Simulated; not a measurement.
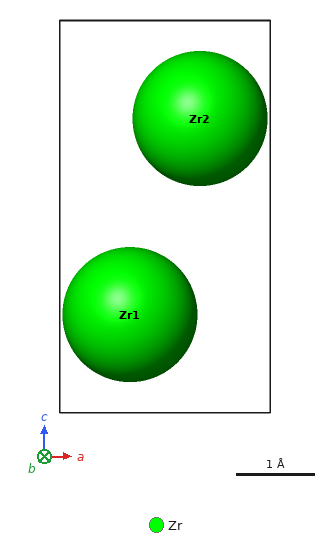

Fig. 1: The input geometry (spheres-only view of the cell of the calculation, along the b axis; atoms are numbered from 1 in the order of the input).

## Zr: single-point calculation

The run: single-point calculation of Zr (P6₃/mmc, 2 atoms in the cell). Method and program: DFT, LDA, PAW with the program's default frozen-core files, scalar-relativistic, no spin polarisation.

It belongs to a series of runs on one base structure; here: PAW files. Figures and captions count atoms from 1; the log counts them from 0 in places.

**The program's output**
```
Engine: dft, aarch64-unknown-linux-gnu
Pseudopotentials: kind: paw
Pseudopotential: Zr, paw, valence charge 12, recommended cutoff 420 eV (normal), Zr.paw
Functional definition: SPW92
  exchange = slater_x
  correlation = pw_c
Crystal: 2 atoms, lattice volume = 43.571 Å³
Basis set: ecut = 420 eV, 845 PW (Γ)
Bands: 16, of which v1, the nominal top of the filled ones, is band 12 counted from 1 (11 counted from 0)
Symmetry: 24 space group operations
Space group: P63/mmc (ITA 194), of the structure as read, at distance tolerance 3.5e-5 Å
k-points: 222 of 3240
Non-local potential: Zr, projectors of the file, l = 0: 3, l = 1: 2, l = 2: 2, l = 3: 2
PAW form: soft (Blöchl's): semilocal exchange-correlation on the pseudo side does not see the compensation charge
PAW frozen core: Zr, regenerated for the run's functional, and the local potential with it (the file was generated under x = pbe(κ = 0.804, μ = 0.2195149727645171), c = pbe(β = 0.06672455060314922))
PAW one-centre angular grid: Zr, 590 points (default); XC on 64 Gauss nodes
Initial density: superposition of atomic densities (neutral atoms: chi_scale 0, normalization atom), corrected by the library's trained network
Initial wavefunctions: pseudopotential atomic-orbital guess
Functional: x = slater, c = lda
SCF iter   1: F=—  HF=-8154.935892 eV  |F-HF|=—  |Δ(HF+E_count)|=         —  Δρ=5.66e-3  dr2=3.84e-3  ethr=1.77e-3  ⟨swp⟩=4.8  Hψ=15190  notcnv=0
preconditioner: auto → none  [metal: Δε(μ)=0.007 eV  Ē_g=3.300 eV  σ=0.050 eV  W_gap=0.03  n_scr=8 (ndim 8)  ℏωp=15.9 eV  f_vac=0.000  D(μ)=2.19/eV (n_scr^D=22)  sad-step TF]
SCF iter   2: F=—  HF=-8154.934978 eV  |F-HF|=—  |Δ(HF+E_count)|=   9.14e-4  Δρ=3.22e-3  dr2=1.35e-3  ethr=1.60e-5  ⟨swp⟩=2.1  Hψ=7018  notcnv=0
SCF iter   3: F=—  HF=-8154.935079 eV  |F-HF|=—  |Δ(HF+E_count)|=   1.01e-4  Δρ=4.89e-4  dr2=6.27e-5  ethr=5.64e-6  ⟨swp⟩=2.1  Hψ=6145  notcnv=0
SCF iter   4: F=—  HF=-8154.935054 eV  |F-HF|=—  |Δ(HF+E_count)|=   2.55e-5  Δρ=1.36e-4  dr2=3.29e-6  ethr=2.61e-7  ⟨swp⟩=2.1  Hψ=5649  notcnv=0
SCF iter   5: F=—  HF=-8154.935053 eV  |F-HF|=—  |Δ(HF+E_count)|=   8.01e-8  Δρ=2.67e-5  dr2=1.68e-7  ethr=1.37e-8  ⟨swp⟩=2.0  Hψ=5723  notcnv=0
SCF iter   6: F=-8154.935053 eV  HF=-8154.935053 eV  |F-HF|=5.70e-9  |Δ(HF+E_count)|=   7.23e-8  Δρ=6.00e-6  dr2=7.58e-9  ethr=4.17e-10  ⟨swp⟩=3.7  Hψ=10083  notcnv=0
SCF 1 converged in 6 iterations: F = -8154.935053 eV  dr2 = 7.58e-9
  greatest PAW one-centre occupation: 0.998 electrons in one spin orbital (limit 2), on the Zr atom at site 1 (counted from 0), in its partial waves of l = 0
SCF converged after 6 iterations
Free energy (F): -8154.935053 eV
Harris-Foulkes:  -8154.935053 eV  (|F-HF|=5.70e-9)
Internal energy: -8154.917044 eV  (E = F + TS)
E sigma→0 (E₀):  -8154.926049 eV
Entropy (-TS):   -0.018010 eV (-9.005 meV/atom)
Fermi energy:    14.836159 eV
--- Per-component energies (eV) ---
  E_band       = -170.599134
  E_kinetic    = 669.604541
  E_local      = -1201.074128  (includes V_loc(G=0)·N_el)
  E_nonlocal   = 170.262810
  E_hartree    = 370.400948
  E_xc         = -321.619810
  E_vxc        = -382.108002  (∫ρ·V_xc dr)
  E_paw        = -5698.999368  (= ΣΔE_a)
  E_vpaw       = -168.083816  (= ΣTr[D̂ρ^β])
  E_aug_tail   = 0.000047  (compensation charges beyond the density's cutoff)
  E_ewald      = -2144.232884
  E_core_change = 0.740802  (= ΣΔE_core)
  E_smearing   = -0.018010  (= −TS)
  E_closure    = 0.000000  (closes the sum)
  Σ components = -8154.935053   (vs F -8154.935053, Δ=0.00e0)
--- Forces (eV/Å), atoms counted from 1 ---
  atom   1  Zr     0.00000000    -0.00000000     0.00000000
  atom   2  Zr    -0.00000000     0.00000000     0.00000000
  max |Σ_I F_I| component: 4.63e-18 eV/Å
--- Stress (GPa, compression-positive) ---
       -0.010156       0.000000       0.000000
        0.000000      -0.010156       0.000000
        0.000000       0.000000      -0.001717
  P = ⅓ Tr σ = -0.0073 GPa (-0.073 kbar)
--- Band table (eV; the first three rows and the last of 222) ---
  k-point 0: bands = ["-33.7378", "-33.5419", "-12.4269", "-11.3478", "-11.3478", "-11.2021", "-11.1850", "-11.1850", "9.0850", "11.6142", "15.7030", "15.7030", "15.7258", "16.2419", "16.4257", "16.4257"]
  k-point 1: bands = ["-33.7331", "-33.5468", "-12.3991", "-11.3438", "-11.3438", "-11.2346", "-11.1890", "-11.1890", "9.1744", "11.6164", "15.6584", "15.6584", "15.6591", "16.0649", "16.3605", "16.3605"]
  k-point 2: bands = ["-33.7194", "-33.5610", "-12.3179", "-11.3324", "-11.3324", "-11.3282", "-11.2007", "-11.2007", "9.4342", "11.6029", "15.4753", "15.5748", "15.5748", "15.6348", "16.1929", "16.1929"]
  k-point 221: bands = ["-33.5059", "-33.5059", "-12.1508", "-12.1508", "-11.8881", "-11.8881", "-11.4010", "-11.4010", "13.2540", "13.2540", "13.5086", "13.5086", "14.9068", "14.9068", "16.9173", "16.9173"]
```

The run was set up as follows.

**Input**
```yaml
crystal:
  lattice:
    - [3.1465816186, 0.0, 0.0]
    - [-1.5732908093, 2.7250196168, 0.0]
    - [0.0, 0.0, 5.0814377969]
  atoms:
    - { symbol: Zr, position: [0.3333333333, 0.6666666667, 0.25] }
    - { symbol: Zr, position: [0.6666666667, 0.3333333333, 0.75] }
kpoints:
  mp_grid: { grid: [18, 18, 10] }
scf:
  occupations: { method: fermi_dirac, width: 0.05 }
hamiltonian:
  xc: lda
  pseudopotentials: { kind: paw }
output:
  forces: true
  stress: true
  eigenvalues: true
```

Launched with:
```bash
dft run input.yaml --threads 1 --pin off --max-ram 3072MiB --backend cpu --events-out ev --progress --plain --runs-dir out
```

**Summary**

| quantity | value |
| --- | --- |
| outcome | converged |
| space group (tolerance 0.01 Å) | P6₃/mmc (194) |
| electrons treated | 24 |
| free energy | −8154.9351 eV |
| Fermi energy | 14.836 eV |
| pressure | −0.01 GPa |
| largest force (length of the vector) | under 0.001 eV/Å |
| hardware | 1 thread of Arm Neoverse V2, 24 GiB of memory available, shared host |
| wall time | 5.4 s |
| peak memory | 0.39 GiB |
